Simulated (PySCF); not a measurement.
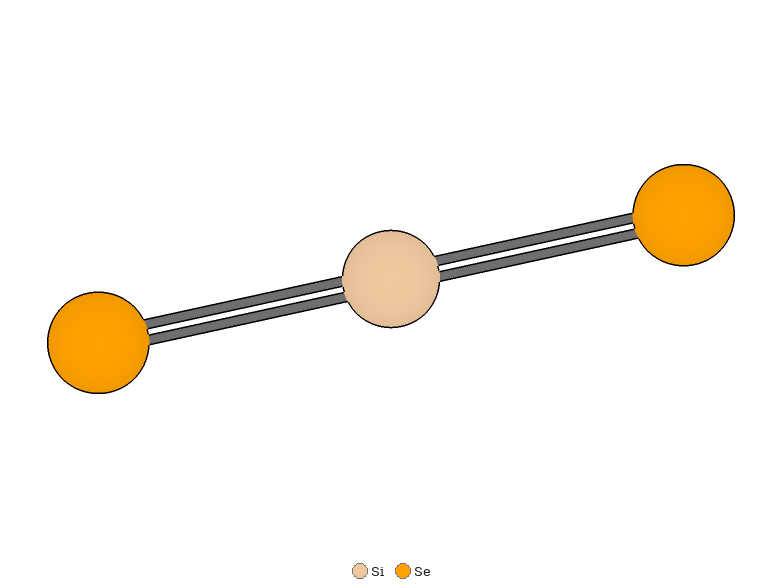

Harmonic vibrations computed with RKS-based PBE0, Si def2-TZVP, Se def2-TZVP; non-relativistic; density fitting (PySCF 2.14.0) at a stationary point of the same level.

Is this a minimum or a saddle point?

A minimum: no imaginary frequency, and the lowest mode lies at 157 cm⁻¹.

How many vibrational modes are there, and where do they lie?

4 modes: 157, 157, 302, 767 cm⁻¹.

The PySCF run behind this (3 atoms in its input) took 27 s of wall time on 4 threads (processor not recorded).
